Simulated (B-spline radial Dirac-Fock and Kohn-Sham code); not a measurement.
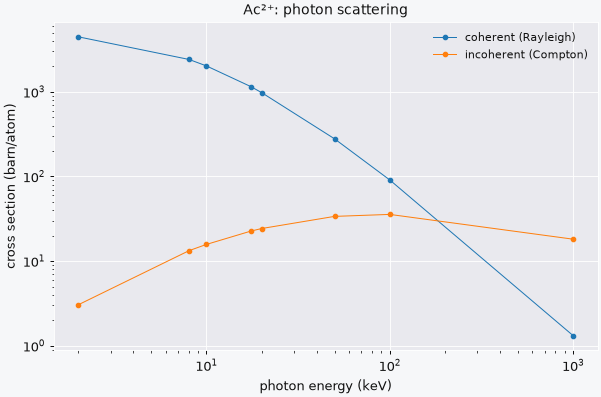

Coherent and incoherent photon scattering cross sections against photon energy, computed at the marked points and joined by straight lines. System: Ac²⁺, configuration [Rn] 7s1. The calculation used Thomson × f² and Klein–Nishina × S on Dirac–Fock densities, without anomalous dispersion (a radial B-spline solver).

Where does Compton scattering overtake Rayleigh scattering?

Answer. Between 100 keV and 1.00 MeV.

What are the two cross sections at 17.48 keV?

Answer. Coherent 1150 b, incoherent 22.6 b.
